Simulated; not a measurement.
# Relaxation around Sc on the C site in C

Sc on the C site in C, a crystal with space group Fd3̄m: neutral, in a supercell of 128 atoms whose total spin moment was set to 1 μB. The atoms were relaxed with PBEsol.

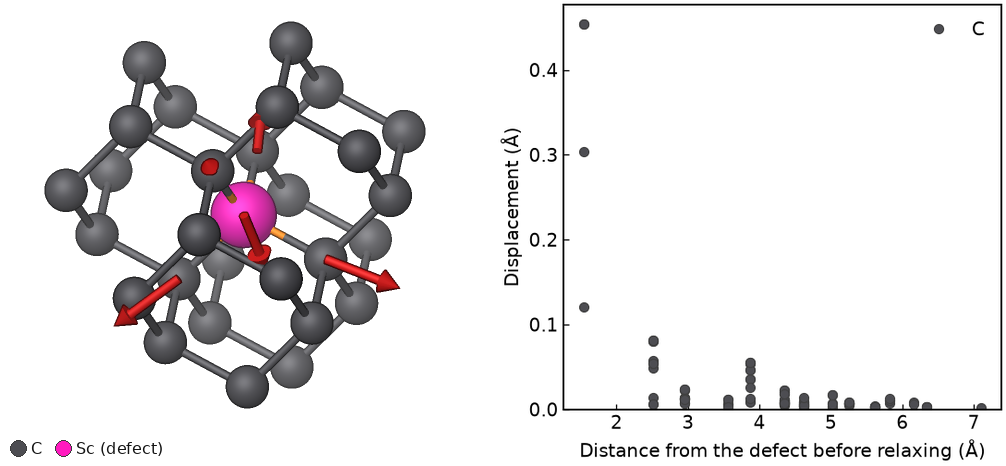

Left: the surroundings of the defect before relaxing, with arrows 3 times as long as the displacements. Right: how far each other atom moves.

The nearest neighbours of the Sc atom are four C. Their distance from it grows from 1.54 to 1.91 Å on average. They don't all do so alike: afterwards they lie between 1.85 and 2.04 Å away. Sc itself leaves the site's centre by 0.40 Å. The largest displacement of another atom is 0.45 Å; beyond 5.0 Å, half the shortest distance between a defect and its periodic image, no atom moves by more than 0.02 Å.

Measured cost: 8.2 min on 4 threads of Arm Neoverse V2, shared host (relaxation of atoms, PBEsol, spin-polarised, ScC127, 128 atoms, k-mesh 1×1×1, cutoff 420 eV).
